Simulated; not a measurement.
**Li3AgB5: what a guessed cell relaxes into**

The task: take a trial cell of Li3AgB5 to zero force and stress.

Computed with an electronic-structure code (DFT PBE, scalar-relativistic, plane waves, PAW, unless a step's input says otherwise).

**1. The starting structure**

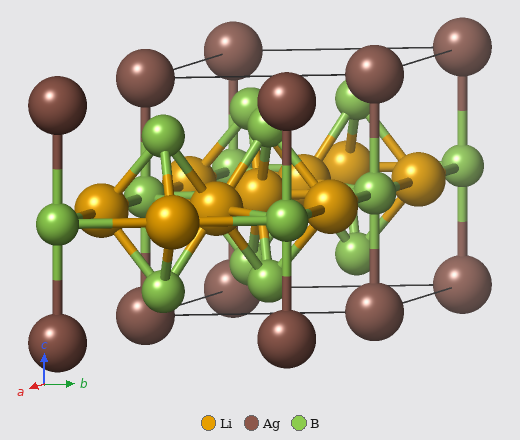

Start, viewed slightly off an axis; lithium amber, silver brown, boron green. 2×1×1 cells are drawn. Atoms on the faces are drawn again on the opposite ones.

Structure file:

```xyz
9
Lattice="4.6931 0.0000 0.0000 -2.3465 4.0643 0.0000 0.0000 0.0000 4.8581" Properties=species:S:1:pos:R:3 pbc="T T T"
Li    2.3465    0.0000    2.4290
Li   -1.1733    2.0322    2.4290
Li    1.1733    2.0322    2.4290
Ag    0.0000    0.0000    0.0000
B     0.0000    2.7095    0.8402
B     2.3465    1.3548    0.8402
B     2.3465    1.3548    4.0179
B     0.0000    2.7095    4.0179
B     0.0000    0.0000    2.4290
```

The cell is invented: random cell by space group and Wyckoff sites (P6/mmm, No. 191). Its size is a rough estimate.

**2. The guess as it stands, on a coarse mesh**

File input.yaml:

```yaml
crystal:
  lattice:
    - [4.69307121, 0.0, 0.0]
    - [-2.3465356, 4.06431889, 0.0]
    - [0.0, 0.0, 4.85809346]
  atoms:
    - { symbol: Li, position: [0.5, 0.0, 0.5] }
    - { symbol: Li, position: [0.0, 0.5, 0.5] }
    - { symbol: Li, position: [0.5, 0.5, 0.5] }
    - { symbol: Ag, position: [0.0, 0.0, 0.0] }
    - { symbol: B, position: [0.33333333, 0.66666667, 0.1729424] }
    - { symbol: B, position: [0.66666667, 0.33333333, 0.1729424] }
    - { symbol: B, position: [0.66666667, 0.33333333, 0.8270576] }
    - { symbol: B, position: [0.33333333, 0.66666667, 0.8270576] }
    - { symbol: B, position: [0.0, 0.0, 0.5] }
basis:
  ecutwfc: 420
kpoints:
  mp_grid: { grid: [6, 6, 4] }
hamiltonian:
  xc: pbe
scf:
  occupations: { method: gaussian, width: 0.1 }
  lower_state_search: "off"
output:
  forces: true
  stress: true
  eigenvalues: true
```

Started as:

```sh
$ dft run input.yaml --threads 1 --pin off --max-ram 2048MiB --backend cpu --events-out ev --progress --plain --runs-dir out
```

Standard output, shortened:

```text
[...]
SCF converged after 7 iterations
Free energy (F): -8973.393752 eV
[...]
E sigma→0 (E₀):  -8973.388903 eV
Entropy (-TS):   -0.009697 eV (-1.077 meV/atom)
Fermi energy:    7.632117 eV
[...]
--- Forces (eV/Å), atoms counted from 1 ---
  atom   1  Li     0.00000000    -0.00000000     0.00000000
  atom   2  Li    -0.00000000    -0.00000000     0.00000000
  atom   3  Li    -0.00000000     0.00000000     0.00000000
  atom   4  Ag     0.00000000    -0.00000000     0.00000000
  atom   5  B     -0.00000000     0.00000000    -2.55871619
  atom   6  B      0.00000000    -0.00000000    -2.55871619
  atom   7  B      0.00000000    -0.00000000     2.55871619
  atom   8  B     -0.00000000     0.00000000     2.55871619
[...]
--- Stress (GPa, compression-positive) ---
       -0.784876       0.000000       0.000000
        0.000000      -0.784876       0.000000
        0.000000       0.000000      10.599128
  P = ⅓ Tr σ = 3.0098 GPa (30.098 kbar)
--- Band table (eV; the first three rows and the last of 21) ---
[...]
```

Wall time 12 s (1 thread of Intel Xeon Platinum 8259CL at 2.50GHz (Skylake/Cascade Lake), shared host); peak memory 0.43 GiB.

The probe gives pressure 3.0 GPa, largest force 2.56 eV/Å, gap on this mesh none (metal). A guess like this is first relaxed loosely on the coarse mesh.

**3. Rough relaxation on the coarse mesh**

input.yaml, as its differences from that of step 2:

```diff
@@ -28 +28,6 @@
   eigenvalues: true
+relax:
+  adjacent_minimum: "off"
+  f_tol: 0.04
+  max_steps: 70
+  cell: { stress_tol: 0.4 }
```

Started as:

```sh
$ dft run input.yaml --threads 1 --pin off --max-ram 2048MiB --backend cpu --events-out ev --progress --plain --runs-dir out
```

Standard output:

```text
Warning: RAYON_NUM_THREADS=1 ignored (pool sized by the plan → 1); use --threads N
Engine: dft, x86_64-unknown-linux-gnu
Pseudopotentials: kind: paw
Pseudopotential: Li, paw, valence charge 3, recommended cutoff 420 eV (normal), Li.paw
Pseudopotential: Ag, paw, valence charge 19, recommended cutoff 420 eV (normal), Ag.paw
Pseudopotential: B, paw, valence charge 3, recommended cutoff 420 eV (normal), B.paw
Functional definition: PBE
  parameter kappa = 0.804
  parameter beta = 0.06672455060314922
  exchange = pbe_x(kappa = kappa, mu = beta*pi^2/3)
  correlation = pbe_c(beta = beta)
Crystal: 9 atoms, lattice volume = 92.664 Å³
Basis set: ecut = 420 eV, 1811 PW (Γ), exchange–correlation on 64×64×72 points (8 copies of the dense FFT grid, shifted against one another)
Bands: 31, of which v1, the nominal top of the filled ones, is band 22 counted from 1 (21 counted from 0)
Symmetry: 24 space group operations
Space group: P6/mmm (ITA 191), of the structure as read, at distance tolerance 4.5e-5 Å
k-points: 21 of 144
Non-local potential: Li, projectors of the file, l = 0: 3, l = 1: 2, l = 2: 1
Non-local potential: Ag, projectors of the file, l = 0: 3, l = 1: 2, l = 2: 2, l = 3: 1
Non-local potential: B, projectors of the file, l = 0: 2, l = 1: 2, l = 2: 1
PAW form: soft (Blöchl's): semilocal exchange-correlation on the pseudo side does not see the compensation charge
PAW one-centre angular grid: Li, 110 points (default); XC on 64 Gauss nodes
PAW one-centre angular grid: Ag, 590 points (default); XC on 64 Gauss nodes
PAW one-centre angular grid: B, 110 points (default); XC on 64 Gauss nodes
Initial density: superposition of atomic densities (neutral atoms: chi_scale 0, normalization atom), corrected by the library's trained network
Initial wavefunctions: pseudopotential atomic-orbital guess
Functional: x = pbe(κ = 0.804, μ = 0.2195149727645171), c = pbe(β = 0.06672455060314922)
SCF iter   1: F=—  HF=-8973.392866 eV  |F-HF|=—  |Δ(HF+E_count)|=         —  Δρ=3.56e-3  dr2=8.52e-3  ethr=1.77e-3  ⟨swp⟩=6.6  Hψ=2801  notcnv=0
preconditioner: auto → Kerker (q_TF=auto, 2.401 Å⁻¹)  [metal: Δε(μ)=0.060 eV  Ē_g=7.541 eV  σ=0.100 eV  W_gap=0.33  n_scr=20 (ndim 8)  ℏωp=20.8 eV  f_vac=0.000  D(μ)=1.92/eV (n_scr^D=8)]
SCF iter   2: F=—  HF=-8973.393496 eV  |F-HF|=—  |Δ(HF+E_count)|=   6.30e-4  Δρ=2.03e-3  dr2=2.83e-3  ethr=1.98e-5  ⟨swp⟩=2.0  Hψ=985  notcnv=0
SCF iter   3: F=—  HF=-8973.393826 eV  |F-HF|=—  |Δ(HF+E_count)|=   3.30e-4  Δρ=7.59e-4  dr2=5.62e-4  ethr=6.58e-6  ⟨swp⟩=2.5  Hψ=1019  notcnv=0
SCF iter   4: F=—  HF=-8973.393758 eV  |F-HF|=—  |Δ(HF+E_count)|=   6.81e-5  Δρ=1.94e-4  dr2=2.66e-5  ethr=1.31e-6  ⟨swp⟩=2.6  Hψ=1016  notcnv=0
SCF iter   5: F=—  HF=-8973.393753 eV  |F-HF|=—  |Δ(HF+E_count)|=   5.39e-6  Δρ=6.01e-5  dr2=5.43e-6  ethr=6.19e-8  ⟨swp⟩=2.6  Hψ=1017  notcnv=0
SCF iter   6: F=—  HF=-8973.393752 eV  |F-HF|=—  |Δ(HF+E_count)|=   4.91e-7  Δρ=1.31e-5  dr2=2.26e-7  ethr=1.26e-8  ⟨swp⟩=2.3  Hψ=826  notcnv=0
SCF iter   7: F=-8973.393752 eV  HF=-8973.393752 eV  |F-HF|=2.66e-9  |Δ(HF+E_count)|=   7.95e-9  Δρ=2.43e-6  dr2=7.55e-9  ethr=2.33e-10  ⟨swp⟩=7.2  Hψ=2449  notcnv=0
SCF 1 converged in 7 iterations: F = -8973.393752 eV  dr2 = 7.55e-9
relax step   1: F+E_penalty+E_count = -8973.39375208 eV  Δ(F+E_penalty+E_count) = +0.000e0 eV  max|allowed force component| = 2.559e0 eV/Å  Δτ_max = 0.0000 Å  P = +3.010 GPa  Ω = 92.664 Å³  (7 SCF iters, dr2 threshold 1.00e-7 eV, accepted)
Crystal: 9 atoms, lattice volume = 92.347 Å³
Basis set: ecut = 420 eV, 1847 PW (Γ), exchange–correlation on 64×64×72 points (8 copies of the dense FFT grid, shifted against one another)
Initial density: handed on by an earlier stage of this run
Initial wavefunctions: those handed on with the density
iter 1 solved again at ethr=1.36e-4 eV; its pass at ethr=3.10e-3 eV (dr2=5.84e-2 eV) is discarded
SCF iter   1: F=—  HF=-8974.061651 eV  |F-HF|=—  |Δ(HF+E_count)|=         —  Δρ=9.69e-3  dr2=5.83e-2  ethr=1.36e-4  ⟨swp⟩=1.2  Hψ=3373  notcnv=0
preconditioner: auto → Kerker (q_TF=auto, 2.402 Å⁻¹)  [metal: Δε(μ)=0.029 eV  Ē_g=7.715 eV  σ=0.100 eV  W_gap=0.16  n_scr=20 (ndim 8)  ℏωp=20.8 eV  f_vac=0.000  D(μ)=1.59/eV (n_scr^D=8)]
SCF iter   2: F=—  HF=-8974.057090 eV  |F-HF|=—  |Δ(HF+E_count)|=   4.56e-3  Δρ=5.66e-3  dr2=2.17e-2  ethr=1.36e-4  ⟨swp⟩=1.0  Hψ=651  notcnv=0
SCF iter   3: F=—  HF=-8974.054382 eV  |F-HF|=—  |Δ(HF+E_count)|=   2.71e-3  Δρ=1.01e-3  dr2=8.11e-4  ethr=5.04e-5  ⟨swp⟩=2.1  Hψ=790  notcnv=0
SCF iter   4: F=—  HF=-8974.054238 eV  |F-HF|=—  |Δ(HF+E_count)|=   1.44e-4  Δρ=3.70e-4  dr2=1.13e-4  ethr=1.89e-6  ⟨swp⟩=2.1  Hψ=1025  notcnv=0
SCF iter   5: F=—  HF=-8974.054238 eV  |F-HF|=—  |Δ(HF+E_count)|=   2.20e-7  Δρ=7.54e-5  dr2=6.73e-6  ethr=2.63e-7  ⟨swp⟩=2.0  Hψ=944  notcnv=0
SCF iter   6: F=-8974.054237 eV  HF=-8974.054238 eV  |F-HF|=3.57e-7  |Δ(HF+E_count)|=   4.44e-7  Δρ=1.61e-5  dr2=5.35e-7  ethr=2.09e-9  ⟨swp⟩=5.6  Hψ=2595  notcnv=0
SCF 2 converged in 6 iterations: F = -8974.054237 eV  dr2 = 5.35e-7
relax step   2: F+E_penalty+E_count = -8974.05423746 eV  Δ(F+E_penalty+E_count) = -6.605e-1 eV  max|allowed force component| = 6.372e-1 eV/Å  Δτ_max = 0.0645 Å  P = +2.381 GPa  Ω = 92.347 Å³  energy of the carried Pulay correction = +2.142e-4 eV  (6 SCF iters, dr2 threshold 9.00e-7 eV, accepted)
Crystal: 9 atoms, lattice volume = 93.817 Å³
iter 1 solved again at ethr=1.02e-4 eV; its pass at ethr=3.10e-3 eV (dr2=4.39e-2 eV) is discarded
SCF iter   1: F=—  HF=-8974.171897 eV  |F-HF|=—  |Δ(HF+E_count)|=         —  Δρ=5.89e-3  dr2=4.39e-2  ethr=1.02e-4  ⟨swp⟩=1.2  Hψ=3277  notcnv=0
preconditioner: auto → Kerker (q_TF=auto, 2.396 Å⁻¹)  [metal: Δε(μ)=0.101 eV  Ē_g=7.777 eV  σ=0.100 eV  W_gap=0.50  n_scr=22 (ndim 8)  ℏωp=20.6 eV  f_vac=0.000  D(μ)=1.92/eV (n_scr^D=8)]
SCF iter   2: F=—  HF=-8974.165587 eV  |F-HF|=—  |Δ(HF+E_count)|=   6.31e-3  Δρ=3.27e-3  dr2=1.49e-2  ethr=1.02e-4  ⟨swp⟩=1.0  Hψ=651  notcnv=0
SCF iter   3: F=—  HF=-8974.162726 eV  |F-HF|=—  |Δ(HF+E_count)|=   2.86e-3  Δρ=1.17e-3  dr2=2.52e-3  ethr=3.47e-5  ⟨swp⟩=2.5  Hψ=861  notcnv=0
SCF iter   4: F=—  HF=-8974.162158 eV  |F-HF|=—  |Δ(HF+E_count)|=   5.68e-4  Δρ=3.81e-4  dr2=1.18e-4  ethr=5.87e-6  ⟨swp⟩=2.2  Hψ=858  notcnv=0
SCF iter   5: F=—  HF=-8974.162108 eV  |F-HF|=—  |Δ(HF+E_count)|=   4.99e-5  Δρ=1.41e-4  dr2=2.53e-5  ethr=2.75e-7  ⟨swp⟩=2.1  Hψ=920  notcnv=0
SCF iter   6: F=—  HF=-8974.162106 eV  |F-HF|=—  |Δ(HF+E_count)|=   2.32e-6  Δρ=2.80e-5  dr2=9.03e-7  ethr=5.89e-8  ⟨swp⟩=1.9  Hψ=725  notcnv=0
SCF iter   7: F=-8974.162106 eV  HF=-8974.162106 eV  |F-HF|=8.16e-9  |Δ(HF+E_count)|=   5.80e-8  Δρ=5.91e-6  dr2=3.19e-8  ethr=2.09e-9  ⟨swp⟩=5.1  Hψ=2450  notcnv=0
SCF 3 converged in 7 iterations: F = -8974.162106 eV  dr2 = 3.19e-8
relax step   3: F+E_penalty+E_count = -8974.16210572 eV  Δ(F+E_penalty+E_count) = -1.079e-1 eV  max|allowed force component| = 1.089e-1 eV/Å  Δτ_max = 0.0300 Å  P = +0.838 GPa  Ω = 93.817 Å³  energy of the carried Pulay correction = -7.742e-4 eV  (7 SCF iters, dr2 threshold 9.00e-7 eV, accepted)
Crystal: 9 atoms, lattice volume = 94.511 Å³
Basis set: ecut = 420 eV, 1859 PW (Γ), exchange–correlation on 64×64×72 points (8 copies of the dense FFT grid, shifted against one another)
iter 1 solved again at ethr=1.60e-5 eV; its pass at ethr=3.10e-3 eV (dr2=6.86e-3 eV) is discarded
SCF iter   1: F=—  HF=-8974.169269 eV  |F-HF|=—  |Δ(HF+E_count)|=         —  Δρ=2.18e-3  dr2=7.12e-3  ethr=1.60e-5  ⟨swp⟩=1.9  Hψ=3231  notcnv=0
preconditioner: auto → Kerker (q_TF=auto, 2.393 Å⁻¹)  [metal: Δε(μ)=0.043 eV  Ē_g=7.738 eV  σ=0.100 eV  W_gap=0.24  n_scr=22 (ndim 8)  ℏωp=20.6 eV  f_vac=0.000  D(μ)=1.99/eV (n_scr^D=8)]
SCF iter   2: F=—  HF=-8974.167829 eV  |F-HF|=—  |Δ(HF+E_count)|=   1.44e-3  Δρ=1.00e-3  dr2=1.35e-3  ethr=1.60e-5  ⟨swp⟩=1.7  Hψ=823  notcnv=0
SCF iter   3: F=—  HF=-8974.167475 eV  |F-HF|=—  |Δ(HF+E_count)|=   3.54e-4  Δρ=4.10e-4  dr2=3.88e-4  ethr=3.14e-6  ⟨swp⟩=1.5  Hψ=853  notcnv=0
SCF iter   4: F=—  HF=-8974.167305 eV  |F-HF|=—  |Δ(HF+E_count)|=   1.69e-4  Δρ=1.39e-4  dr2=2.79e-5  ethr=9.02e-7  ⟨swp⟩=2.4  Hψ=937  notcnv=0
SCF iter   5: F=—  HF=-8974.167299 eV  |F-HF|=—  |Δ(HF+E_count)|=   6.36e-6  Δρ=5.06e-5  dr2=5.58e-6  ethr=6.49e-8  ⟨swp⟩=2.0  Hψ=905  notcnv=0
SCF iter   6: F=-8974.167298 eV  HF=-8974.167298 eV  |F-HF|=1.06e-7  |Δ(HF+E_count)|=   8.91e-7  Δρ=1.46e-5  dr2=2.03e-7  ethr=2.09e-9  ⟨swp⟩=3.7  Hψ=2683  notcnv=0
SCF 4 converged in 6 iterations: F = -8974.167298 eV  dr2 = 2.03e-7
relax step   4: F+E_penalty+E_count = -8974.16729803 eV  Δ(F+E_penalty+E_count) = -5.192e-3 eV  max|allowed force component| = 1.893e-2 eV/Å  Δτ_max = 0.0016 Å  P = -0.109 GPa  Ω = 94.511 Å³  energy of the carried Pulay correction = -1.236e-3 eV  (6 SCF iters, dr2 threshold 9.00e-7 eV, accepted)
Initial wavefunctions: pseudopotential atomic-orbital guess (no wavefunctions were taken with the density)
iter 1 solved again at ethr=7.83e-8 eV; its pass at ethr=3.10e-3 eV (dr2=3.37e-5 eV) is discarded
SCF iter   1: F=—  HF=-8974.174477 eV  |F-HF|=—  |Δ(HF+E_count)|=         —  Δρ=4.16e-4  dr2=1.20e-5  ethr=7.83e-8  ⟨swp⟩=3.0  Hψ=4408  notcnv=0
preconditioner: auto → Kerker (q_TF=auto, 2.393 Å⁻¹)  [metal: Δε(μ)=0.021 eV  Ē_g=7.719 eV  σ=0.100 eV  W_gap=0.12  n_scr=22 (ndim 8)  ℏωp=20.6 eV  f_vac=0.000  D(μ)=2.07/eV (n_scr^D=20)]
SCF iter   2: F=—  HF=-8974.174696 eV  |F-HF|=—  |Δ(HF+E_count)|=   2.20e-4  Δρ=2.19e-4  dr2=3.46e-6  ethr=2.79e-8  ⟨swp⟩=2.6  Hψ=974  notcnv=0
SCF iter   3: F=—  HF=-8974.174781 eV  |F-HF|=—  |Δ(HF+E_count)|=   8.48e-5  Δρ=1.65e-5  dr2=1.96e-7  ethr=8.04e-9  ⟨swp⟩=2.0  Hψ=960  notcnv=0
SCF iter   4: F=—  HF=-8974.174781 eV  |F-HF|=—  |Δ(HF+E_count)|=   1.07e-8  Δρ=4.68e-6  dr2=7.07e-9  ethr=4.55e-10  ⟨swp⟩=2.0  Hψ=1015  notcnv=0
SCF iter   5: F=-8974.174781 eV  HF=-8974.174781 eV  |F-HF|=2.31e-10  |Δ(HF+E_count)|=   2.26e-8  Δρ=1.05e-6  dr2=1.11e-9  ethr=1.34e-11  ⟨swp⟩=4.7  Hψ=2045  notcnv=0
SCF 5 converged in 5 iterations: F = -8974.174781 eV  dr2 = 1.11e-9
relax step   5: F+E_penalty+E_count = -8974.17478124 eV  Δ(F+E_penalty+E_count) = -7.483e-3 eV  max|allowed force component| = 9.374e-3 eV/Å  Δτ_max = 0.0000 Å  P = -0.017 GPa  Ω = 94.511 Å³  stress off target by 1.76e-1 GPa  SCF on the basis re-selected at this cell (its energy is not comparable with the rows above)  (5 SCF iters)
basis re-selected at this cell: Δ(F+E_penalty+E_count) = -7.483e-3 eV, ΔP = +0.092 GPa vs the last step (what re-selecting the basis moved, of the pressure what is left beyond the Pulay correction that the steps carried, after the strain that the cell walked since its last selection, with what the two solves' SCF thresholds leave and, on support functions, any second-order correction that the steps lacked; it is no measure of the basis error at this ecutwfc). This SCF's stress stands 1.76e-1 GPa from its target on what of the cell is left free (relax.cell.stress_tol is 4.00e-1 GPa) and its largest allowed force component is 9.37e-3 eV/Å (relax.f_tol is 4.00e-2 eV/Å): within both
SCF converged after 5 iterations
Free energy (F): -8974.174781 eV
Harris-Foulkes:  -8974.174781 eV  (|F-HF|=2.31e-10)
Internal energy: -8974.164432 eV  (E = F + TS)
E sigma→0 (E₀):  -8974.169607 eV
Entropy (-TS):   -0.010349 eV (-1.150 meV/atom)
Fermi energy:    7.561441 eV
--- Per-component energies (eV) ---
  E_band       = -591.602021
  E_kinetic    = 802.400886
  E_local      = -3864.512401  (includes V_loc(G=0)·N_el)
  E_nonlocal   = 51.375474
  E_hartree    = 1667.421087
  E_xc         = -367.348951
  E_vxc        = -453.460298  (∫ρ·V_xc dr)
  E_paw        = -4357.714435  (= ΣΔE_a)
  E_vpaw       = -462.246930  (= ΣTr[D̂ρ^β])
  E_aug_tail   = 0.000356  (compensation charges beyond the density's cutoff)
  E_ewald      = -2905.786448
  E_smearing   = -0.010349  (= −TS)
  E_closure    = -0.000000  (closes the sum)
  Σ components = -8974.174781   (vs F -8974.174781, Δ=0.00e0)
--- Forces (eV/Å), atoms counted from 1 ---
  atom   1  Li     0.00000000     0.00000000     0.00000000
  atom   2  Li     0.00000000     0.00000000     0.00000000
  atom   3  Li    -0.00000000    -0.00000000     0.00000000
  atom   4  Ag     0.00000000    -0.00000000     0.00000000
  atom   5  B      0.00000000     0.00000000    -0.00937388
  atom   6  B     -0.00000000    -0.00000000    -0.00937388
  atom   7  B     -0.00000000    -0.00000000     0.00937388
  atom   8  B      0.00000000     0.00000000     0.00937388
  atom   9  B     -0.00000000     0.00000000     0.00000000
  max |Σ_I F_I| component: 7.40e-17 eV/Å
--- Stress (GPa, compression-positive) ---
       -0.113805       0.000000       0.000000
       -0.000000      -0.113805       0.000000
        0.000000       0.000000       0.175952
  P = ⅓ Tr σ = -0.0172 GPa (-0.172 kbar)
--- Band table (eV; the first three rows and the last of 21) ---
  k-point 0: bands = ["-84.7272", "-48.2174", "-48.2174", "-48.1785", "-37.0885", "-36.8933", "-36.8933", "-3.5083", "0.6518", "1.3995", "1.7202", "1.8900", "1.8900", "2.8849", "2.8849", "4.2229", "5.6925", "5.6925", "6.2348", "6.5493", "6.5662", "6.5662", "7.5780", "8.9202", "8.9594", "8.9594", "9.1943", "9.1943", "11.3645", "13.0184", "13.0184"]
  k-point 1: bands = ["-84.7272", "-48.2174", "-48.2174", "-48.1785", "-37.0885", "-36.8933", "-36.8933", "-3.4607", "0.1512", "1.7686", "1.8835", "1.8835", "1.9532", "2.8123", "2.8123", "4.3964", "5.6672", "6.0214", "6.0840", "6.0840", "6.5324", "6.5324", "8.3729", "8.4913", "8.4913", "8.9535", "9.0329", "9.0329", "12.2691", "13.6984", "13.6984"]
  k-point 2: bands = ["-84.7272", "-48.2174", "-48.2174", "-48.1785", "-37.0885", "-36.8932", "-36.8932", "-3.4099", "-0.1532", "1.8205", "1.8772", "1.8772", "2.3144", "2.7468", "2.7468", "4.6839", "5.3045", "5.4502", "6.5006", "6.5006", "6.7873", "6.7873", "7.5569", "7.5569", "9.0055", "9.0098", "9.1043", "9.1043", "13.2738", "14.1784", "14.3707"]
  k-point 20: bands = ["-84.7272", "-48.2176", "-48.2176", "-48.1785", "-36.9912", "-36.9912", "-36.8939", "-1.4743", "-1.4743", "1.0570", "1.7578", "1.7578", "1.8828", "2.5970", "2.9883", "2.9883", "4.0945", "4.0945", "6.2284", "6.2284", "8.4451", "8.4451", "8.6468", "8.6468", "8.9474", "9.3015", "11.3191", "11.5133", "11.5133", "13.4306", "15.1603"]
--- Relaxed structure (4 steps of the walk, 4 accepted, 1 SCFs on fresh bases) ---
  F+E_penalty+E_count = -8974.17478124 eV   max|allowed force component| = 9.374e-3 eV/Å   (the final SCF, on the basis selected at the relaxed cell)
  cell:  # Å, volume = 94.5109 Å³
    - [4.536791426764323, -2.790622180384999e-9, 0.0]
    - [-2.2683957109654114, 3.9289766286446635, 0.0]
    - [0.0, 0.0, 5.302168358953219]
  atoms:
    - { symbol: Li, position: [0.5, 0.0, 0.49999999999999994] }
    - { symbol: Li, position: [-2.7755575615628914e-17, 0.5, 0.49999999999999994] }
    - { symbol: Li, position: [0.5, 0.5, 0.49999999999999994] }
    - { symbol: Ag, position: [2.797742689553509e-34, 2.9660307588303953e-34, 3.2236304583182796e-19] }
    - { symbol: B, position: [0.33333333333333326, 0.6666666666666666, 0.1531674594932739] }
    - { symbol: B, position: [0.6666666666666667, 0.33333333333333337, 0.1531674594932739] }
    - { symbol: B, position: [0.6666666666666667, 0.33333333333333337, 0.8468325405067259] }
    - { symbol: B, position: [0.33333333333333326, 0.6666666666666666, 0.8468325405067259] }
    - { symbol: B, position: [-1.851036551415411e-34, -1.8515754146103694e-34, 0.49999999999999994] }
```

It took 20 s on 1 thread of Intel Xeon Platinum 8259CL at 2.50GHz (Skylake/Cascade Lake), shared host; peak memory 0.45 GiB.

Relaxation path:

```csv
step,energy from step 1 (eV/cell),largest force component (eV/Å),pressure (GPa),volume (Å³)
1,0.0000,2.5587,3.01,92.66
2,-0.6605,0.6372,2.38,92.35
3,-0.7684,0.1089,0.84,93.82
4,-0.7735,0.0189,-0.11,94.51
5,-0.7810,0.0094,-0.02,94.51
```

Step 1 is the start. Step 5 repeats the geometry before it on a plane-wave basis chosen anew for that cell, so its energy need not be comparable with the rows above.

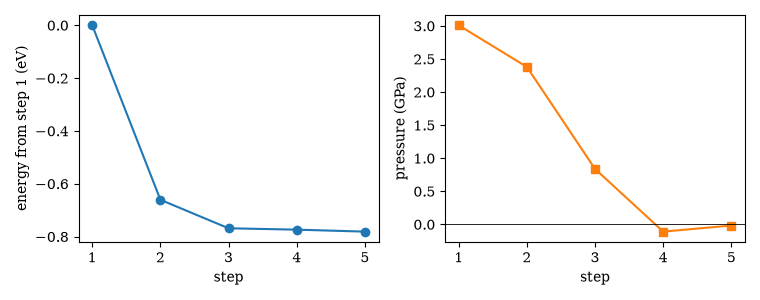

Energy and pressure along the relaxation.

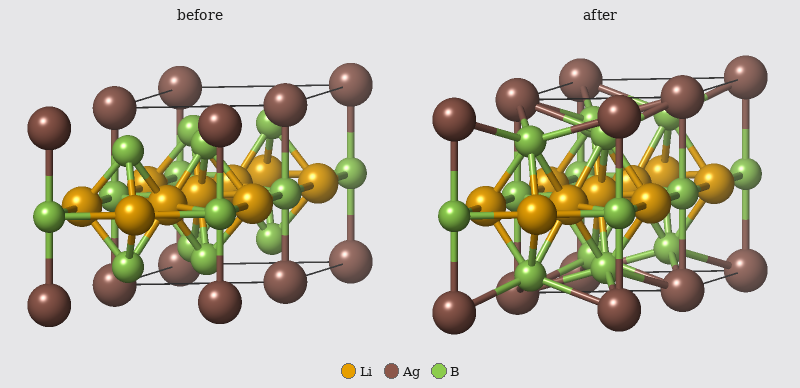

Before and after, at one scale.

|  | before | after | change |
| --- | --- | --- | --- |
| a (Å) | 4.693 | 4.537 | -3.3 % |
| b (Å) | 4.693 | 4.537 | -3.3 % |
| c (Å) | 4.858 | 5.302 | +9.1 % |
| volume (Å³/atom) | 10.30 | 10.50 | +2.0 % |
| shortest distance (Å) | 1.680 | 1.624 | -3.3 % |
| space group (0.01 Å) | P6/mmm | P6/mmm | same |

The run keeps the 24 symmetry operations of the start, so it could not have lowered the symmetry.

(Continued in part 2 of 2.)
